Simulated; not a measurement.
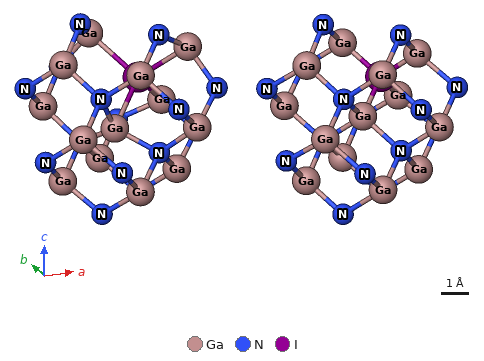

Two geometries of a defect cell of composition Ga₃₂N₃₁I (cell charge +1), drawn at one scale. One is the start of a relaxation, the other its converged end. A ball-and-stick model of the atoms within 4.2 Å of the atom that moves most (axes of the cell of the calculation (origin shifted)), seen from a free direction.

Computed with an electronic-structure code, DFT, PBEsol, PAW, plane waves. Settings: plane-wave cutoff 420 eV; k-point mesh 1 × 1 × 1; mesh shifted by (0.25, 0.25, 0.25); collinear spin; atoms relaxed in a fixed cell; force threshold 0.03 eV/Å; at most 80 steps.

Q: Which of the two is the end point?

A: The left one is the relaxed one. The atoms of the start lie slightly off their symmetric places, so part of the fall in energy undoes that. The largest moves, 0.60 Å, are those of Ga atoms. By element the largest moves are Ga 0.60 Å, N 0.10 Å, I 0.03 Å. The cell doesn't change. Some distances before and after: Ga–I 1.893 → 2.511 Å, Ga–I 1.931 → 2.508 Å, Ga–I 1.955 → 2.512 Å, Ga–N 1.997 → 1.899 Å. Among the angles between lasting bonds that change: Ga–N–Ga 110.8° → 93.1°, N–Ga–I 111.1° → 94.2°, Ga–N–Ga 109.8° → 93.1°. The energy falls by 18.332 eV per cell of the calculation in 5 accepted moves (6 points after the start). Largest force component: 14 eV/Å at the start, 0.019 eV/Å at the end. The line search rejected the trial step at point 5 of the run.

Limits of the set-up: the cell is charged, on a uniform background, and energies carry no finite-size correction.

Timing: the PBEsol relaxation behind this (64 atoms in its input) needed 10 s of wall time on one NVIDIA GB300 GPU, with 8 threads of Arm Neoverse V2. Launch command: `dft run in.yaml --threads 8 --pin off --max-ram 118750MiB --runs-dir r --events-out ev --progress --plain --backend cuda --devices 0,`. The host was shared with other jobs. The program was a development build.
